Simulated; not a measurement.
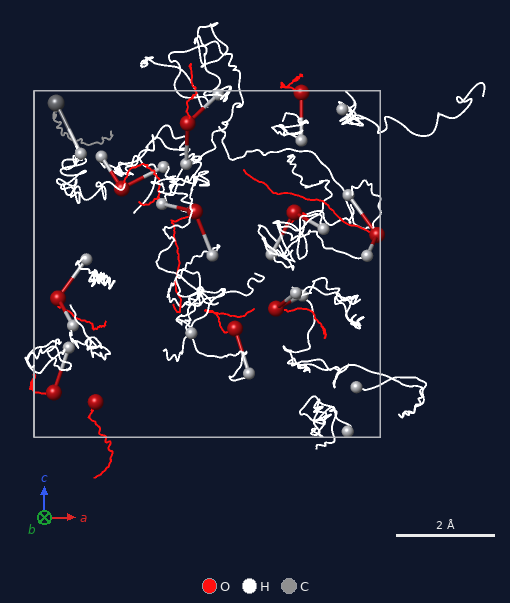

Molecular dynamics of a periodic cell with 10 H2O + 1 H2CO at 0.967 g/cm³, 200 fs long. It starts from the last geometry of an earlier run, with fresh velocities. Lines trace each atom's path, in the colour of its element; spheres stand at the starting positions. Seen along the b axis in the simulation cell.

All numbers below come from DFT PBE-D3(BJ), scalar-relativistic, plane waves, PAW. Set-up: plane-wave cutoff 420 eV; k-point mesh 1 × 1 × 1; Fermi-Dirac smearing 0.05 eV; low-accuracy preset; Nosé-Hoover thermostat (NVT); set temperature 1000 K; time step 0.5 fs; thermostat time 50.0 fs.

Q: How do the atoms move?

A: In the second half of the run the atoms are, in the root-mean-square, this far from where they began (common drift taken out): H 1.55 Å, O 1.22 Å, C 1.21 Å. The molecules turn and drift from their places. Over the second half the temperature averages 1109 K (spread ±113 K). The potential energy still changes at the end, so equilibrium isn't shown. The potential energy in the second half lies on average 27.1 meV per atom above the first frame.

Limits of the set-up: the program's low-accuracy preset was used; the periodic images lie only 7.1 Å apart, so the values are limited by the cell's size.

The PBE-D3(BJ) dynamics run behind this (34 atoms in its input) needed 6 min of wall time on one thread of Intel Xeon 6975P-C (Granite Rapids), with a peak memory of 0.47 GiB. The command was `dft run input.yaml --threads 1 --pin off --max-ram 3072MiB --backend cpu --events-out ev --progress --plain --runs-dir out`. The host was shared, and the program was a development build.
